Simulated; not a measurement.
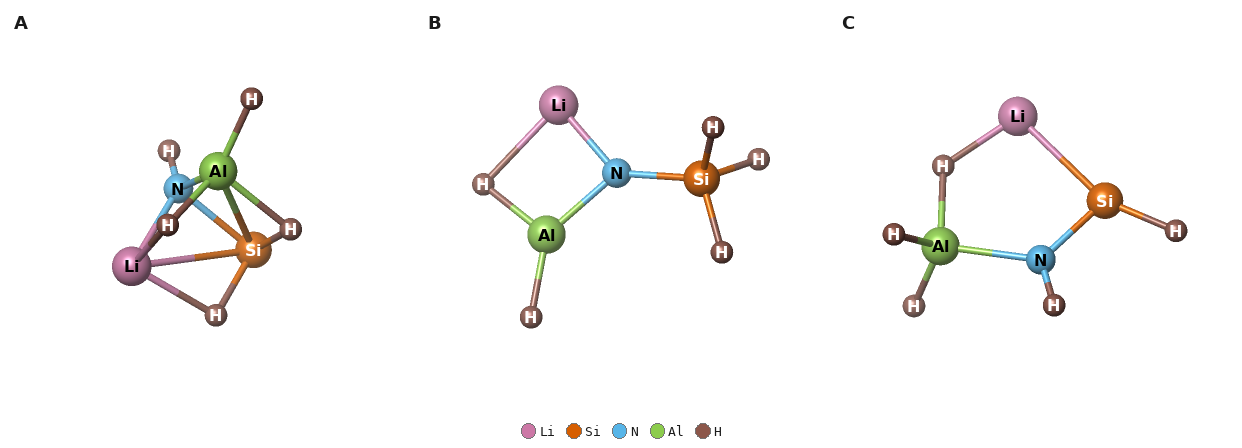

3 stationary structures of one formula. Geometries: PBE0-D4/def2-TZVP. Electronic energies: RHF-CCSD(T) (frozen core)/def2-TZVPP, without zero-point energy. No frequency run is at hand to confirm each as a minimum. Each is one conformer, not always the lowest.

Which structure is the most stable?

B is lowest; A lies 25.1 kJ/mol above it, C lies 69.0 kJ/mol above it.

Cost: 3 timed runs behind this (CCSD(T)/def2-TZVPP; inputs of 9 atoms) took 49 to 50 s of wall time each, on 2 threads of Arm Neoverse V1. The hosts were shared with other jobs. The program was a development build.
